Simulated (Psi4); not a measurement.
# DSD-PBEP86/def2-TZVPPD (density fitting for correlation) run of NH3 (ammonia)

What is the vertical singlet–triplet gap of NH3 (ammonia) at DSD-PBEP86/def2-TZVPPD (density fitting for correlation)? The job is set up through a Python script.

The calculation is run with Psi4 1.11.

2 further runs of the same task are left out: 2 set aside as unsound or not needed.

## Step 1: Starting point

NH3: 4 atoms, total charge 0, spin state singlet. SMILES: `N`. Geometry: relaxed at PBE0-D4/def2-TZVP.

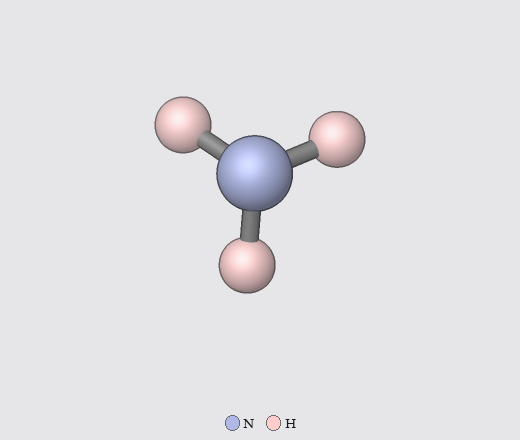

The structure, seen from a chosen angle (nitrogen light blue, hydrogen pink).

## Step 2: A single-point energy at DSD-PBEP86/def2-TZVPPD (density fitting for correlation)

Input file h3n.xyz:

```xyz
4
H3N
N     -0.069910     0.249470     0.110930
H      0.490470    -0.301820     0.749180
H     -0.887480    -0.301940    -0.118910
H      0.466920     0.354280    -0.741200
```

Input file h3n.py:

```python
import psi4

psi4.set_memory(2200000000)
psi4.set_num_threads(1)
psi4.set_output_file('output.dat', False)

with open('h3n.xyz') as f:
    atoms = ''.join(f.readlines()[2:])
mol = psi4.geometry('0 1\n' + atoms + 'symmetry c1\nno_reorient\nno_com')

psi4.set_options({
    'puream': True,
    'e_convergence': 1e-09,
    'd_convergence': 1e-08,
    'scf_type': 'pk',
    'dft_radial_points': 99,
    'dft_spherical_points': 590,
    'num_frozen_docc': 1,
})

result = psi4.energy("dsd-pbep86/def2-TZVPPD")
print('E =', round(result, 9))
```

The run is started by

```
$ python h3n.py
```

output.dat:

```text
Psi4 1.11 release

   => Loading Basis Set <=

    Name: DEF2-TZVPPD
    Role: ORBITAL
    Keyword: BASIS

         ---------------------------------------------------------
                                   SCF
                              RKS Reference
                        1 Threads,   2098 MiB Core
         ---------------------------------------------------------

  ==> Geometry <==

    Molecular point group: c1
    Full point group: C1

    Geometry (in Angstrom), charge = 0, multiplicity = 1:

       Center              X                  Y                   Z               Mass
    ------------   -----------------  -----------------  -----------------  -----------------
         N           -0.069910000000     0.249470000000     0.110930000000    14.003074004430
         H            0.490470000000    -0.301820000000     0.749180000000     1.007825032230
         H           -0.887480000000    -0.301940000000    -0.118910000000     1.007825032230
         H            0.466920000000     0.354280000000    -0.741200000000     1.007825032230

  Running in c1 symmetry.

  Rotational constants: A =      6.81001  B =      6.80989  C =      6.30654 [cm^-1]
  Rotational constants: A = 204158.91441  B = 204155.25443  C = 189065.44318 [MHz]
  Nuclear repulsion =   11.949539011427511

  Charge       = 0
  Multiplicity = 1
  Electrons    = 10
  Nalpha       = 5
  Nbeta        = 5

  ==> Algorithm <==

  SCF Algorithm Type is PK.
  DIIS enabled.
  MOM disabled.
  Fractional occupation disabled.
  Guess Type is SAD.
  Energy threshold   = 1.00e-09
  Density threshold  = 1.00e-08
  Integral threshold = 1.00e-12

  ==> Primary Basis <==

  Basis Set: DEF2-TZVPPD
    Blend: DEF2-TZVPPD
    Number of shells: 34
    Number of basis functions: 88
    Number of Cartesian functions: 97
    Spherical Harmonics?: true
    Max angular momentum: 3

  ==> DFT Potential <==

   => LibXC <=

    Version 7.1.2

   => Composite Functional: DSD-PBEP86 <=

    DSD-PBEP86 SCS Double Hybrid XC Functional (not dispersion corrected)

    Deriv               =              1
    GGA                 =           TRUE
    Meta                =          FALSE

    Exchange Hybrid     =           TRUE
    MP2 Hybrid          =           TRUE

   => Exchange Functionals <=

    0.2800     XC_GGA_X_PBE

   => Exact (HF) Exchange <=

    0.7200               HF

   => Correlation Functionals <=

    0.4400     XC_GGA_C_P86

   => MP2 Correlation <=

    MP2 SCS Hybrid      =           TRUE
    MP2 OS Alpha        =       0.510000
    MP2 SS Alpha        =       0.360000

   => LibXC Density Thresholds  <==

    XC_GGA_C_P86:  1.00E-15
    XC_GGA_X_PBE:  1.00E-15

   => Molecular Quadrature <=

    Radial Scheme          =       TREUTLER
    Pruning Scheme         =           NONE
    Nuclear Scheme         =       TREUTLER

    Blocking Scheme        =         OCTREE
    BS radius alpha        =              1
    Pruning alpha          =              1
    Radial Points          =             99
    Spherical Points       =            590
    Total Points           =         226523
    Total Blocks           =           1672
    Max Points             =            256
    Max Functions          =             88
    Weights Tolerance      =       1.00E-15

  ==> Integral Setup <==

  Using in-core PK algorithm.
   Calculation information:
      Number of atoms:                   4
      Number of AO shells:              34
      Number of primitives:             49
      Number of atomic orbitals:        97
      Number of basis functions:        88

      Integral cutoff                 1.00e-12
      Number of threads:                 1

  Performing in-core PK
  Using 15338972 doubles for integral storage.
  We computed 177310 shell quartets total.
  Whereas there are 177310 unique shell quartets.

  ==> DiskJK: Disk-Based J/K Matrices <==

    J tasked:                  Yes
    K tasked:                  Yes
    wK tasked:                  No
    Memory [MiB]:             1002
    Schwarz Cutoff:          1E-12

  Cached 100.0% of DFT collocation blocks in 0.557 [GiB].

  Minimum eigenvalue in the overlap matrix is 3.9123541508E-04.
  Reciprocal condition number of the overlap matrix is 4.8922843857E-05.
    Using symmetric orthogonalization.

  ==> Pre-Iterations <==

  SCF Guess: Superposition of Atomic Densities via on-the-fly atomic UHF (no occupation information).

   -------------------------
    Irrep   Nso     Nmo
   -------------------------
     A         88      88
   -------------------------
    Total      88      88
   -------------------------

  ==> Iterations <==

                        Total Energy        Delta E     RMS |[F,P]|

   @RKS iter SAD:   -55.86518214657607   -5.58652e+01   0.00000e+00
   @RKS iter   1:   -56.24530847998789   -3.80126e-01   6.04200e-03 DIIS/ADIIS
   @RKS iter   2:   -56.29022113619779   -4.49127e-02   4.84166e-03 DIIS/ADIIS
   @RKS iter   3:   -56.36470940887236   -7.44883e-02   1.97881e-04 DIIS/ADIIS
   @RKS iter   4:   -56.36498614800082   -2.76739e-04   4.17881e-05 DIIS
   @RKS iter   5:   -56.36499658991612   -1.04419e-05   5.02893e-06 DIIS
   @RKS iter   6:   -56.36499689214295   -3.02227e-07   1.32554e-06 DIIS
   @RKS iter   7:   -56.36499690974327   -1.76003e-08   2.39472e-07 DIIS
   @RKS iter   8:   -56.36499691070453   -9.61265e-10   4.13999e-08 DIIS
   @RKS iter   9:   -56.36499691073117   -2.66382e-11   7.04019e-09 DIIS
  Energy and wave function converged.

  ==> Post-Iterations <==

   Electrons on quadrature grid:
      Ntotal   =    9.9999999584 ; deviation = -4.161e-08

    Orbital Energies [Eh]
    ---------------------

    Doubly Occupied:

       1A    -15.104253     2A     -1.046168     3A     -0.575474
       4A     -0.575470     5A     -0.377357

    Virtual:

       6A      0.055305     7A      0.135276     8A      0.135277
       9A      0.182176    10A      0.197236    11A      0.197237
      12A      0.237175    13A      0.237176    14A      0.237486
      15A      0.309385    16A      0.351113    17A      0.371525
      18A      0.371526    19A      0.440121    20A      0.440121
      21A      0.482315    22A      0.525140    23A      0.525141
      24A      0.682221    25A      0.701287    26A      0.729195
      27A      0.729198    28A      0.801007    29A      0.801011
      30A      0.931509    31A      1.081671    32A      1.081675
      33A      1.190502    34A      1.190783    35A      1.310817
      36A      1.310822    37A      1.362380    38A      1.362382
      39A      1.505619    40A      1.728860    41A      1.769680
      42A      1.769681    43A      1.894462    44A      1.894463
      45A      2.423266    46A      2.676801    47A      2.676806
      48A      2.732195    49A      2.961618    50A      3.129419
      51A      3.129421    52A      3.292361    53A      3.433251
      54A      3.479781    55A      3.479796    56A      3.517541
      57A      3.517550    58A      3.671057    59A      3.754523
      60A      3.754526    61A      4.024651    62A      4.083969
      63A      4.083973    64A      4.120513    65A      4.143505
      66A      4.143509    67A      4.320680    68A      4.320686
      69A      4.525413    70A      4.663773    71A      4.677493
      72A      4.677502    73A      4.931653    74A      5.154288
      75A      5.154296    76A      5.511711    77A      5.511729
      78A      5.522563    79A      5.823608    80A      6.067628
      81A      6.067650    82A      6.213598    83A      6.250668
      84A      6.250684    85A      6.790133    86A      6.924781
      87A      6.924805    88A     33.662111

    Final Occupation by Irrep:
              A
    DOCC [     5 ]
    NA   [     5 ]
    NB   [     5 ]

  @RKS Final Energy:   -56.36499691073117

   => Energetics <=

    Nuclear Repulsion Energy =             11.9495390114275111
    One-Electron Energy =                 -99.6349860179307996
    Two-Electron Energy =                  33.6101597222626438
    DFT Exchange-Correlation Energy =      -2.2897096264905223
    Empirical Dispersion Energy =           0.0000000000000000
    VV10 Nonlocal Energy =                  0.0000000000000000
    Total Energy =                        -56.3649969107311719

Computation Completed

Properties will be evaluated at   0.000000,   0.000000,   0.000000 [a0]

Properties computed using the SCF density matrix

 Multipole Moments:

 ------------------------------------------------------------------------------------
     Multipole            Electronic (a.u.)      Nuclear  (a.u.)        Total (a.u.)
 ------------------------------------------------------------------------------------

 L = 1.  Multiply by 2.5417464519 to convert [e a0] to [Debye]
 Dipole X            :          0.9459640           -0.7926645            0.1532995
 Dipole Y            :         -3.3756255            2.8285610           -0.5470645
 Dipole Z            :         -1.5010196            1.2577639           -0.2432557
 Magnitude           :                                                    0.6180240

 ------------------------------------------------------------------------------------

	total time  =         11 seconds =       0.18 minutes

   => Loading Basis Set <=

    Name: (DEF2-TZVPPD AUX)
    Role: RIFIT
    Keyword: DF_BASIS_MP2

	 --------------------------------------------------------
	                          DF-MP2
	      2nd-Order Density-Fitted Moller-Plesset Theory
	              RMP2 Wavefunction,   1 Threads

	 --------------------------------------------------------

   => Auxiliary Basis Set <=

  Basis Set: (DEF2-TZVPPD AUX)
    Blend: DEF2-TZVPPD-RI
    Number of shells: 65
    Number of basis functions: 209
    Number of Cartesian functions: 250
    Spherical Harmonics?: true
    Max angular momentum: 4

	 --------------------------------------------------------
	                 NBF =    88, NAUX =   209
	 --------------------------------------------------------
	   CLASS    FOCC     OCC    AOCC    AVIR     VIR    FVIR
	   PAIRS       1       5       4      83      83       0
	 --------------------------------------------------------

	-----------------------------------------------------------
	 ==================> DF-MP2 Energies <====================
	-----------------------------------------------------------
	 Reference Energy          =     -56.3649969107311719 [Eh]
	 Singles Energy            =      -0.0000000000000000 [Eh]
	 Same-Spin Energy          =      -0.0583697089135104 [Eh]
	 Opposite-Spin Energy      =      -0.2028387600175065 [Eh]
	 Correlation Energy        =      -0.2612084689310169 [Eh]
	 Total Energy              =     -56.6262053796621885 [Eh]
	-----------------------------------------------------------
	 ================> DF-SCS-MP2 Energies <==================
	-----------------------------------------------------------
	 SCS Same-Spin Scale       =       0.3600000000000000 [-]
	 SCS Opposite-Spin Scale   =       0.5100000000000000 [-]
	 SCS Same-Spin Energy      =      -0.0210130952088638 [Eh]
	 SCS Opposite-Spin Energy  =      -0.1034477676089283 [Eh]
	 SCS Correlation Energy    =      -0.2628630816588446 [Eh]
	 SCS Total Energy          =     -56.6278599923900146 [Eh]
	-----------------------------------------------------------

    DSD-PBEP86 Energy Summary
    -------------------------
    DFT Reference Energy                  =   -56.3649969107311719
    Scaled MP2 Correlation                =    -0.1244608628177921
    @Final double-hybrid DFT total energy =   -56.4894577735489634

	total time  =          1 seconds =       0.02 minutes
```

Standard output:

```text
E = -56.489457774
```

Run time: 15 s. Hardware: 1 thread of Intel Xeon at 2.50GHz (Skylake/Cascade Lake), shared host; peak memory 0.9 GiB.

[end of part 1 of 2]
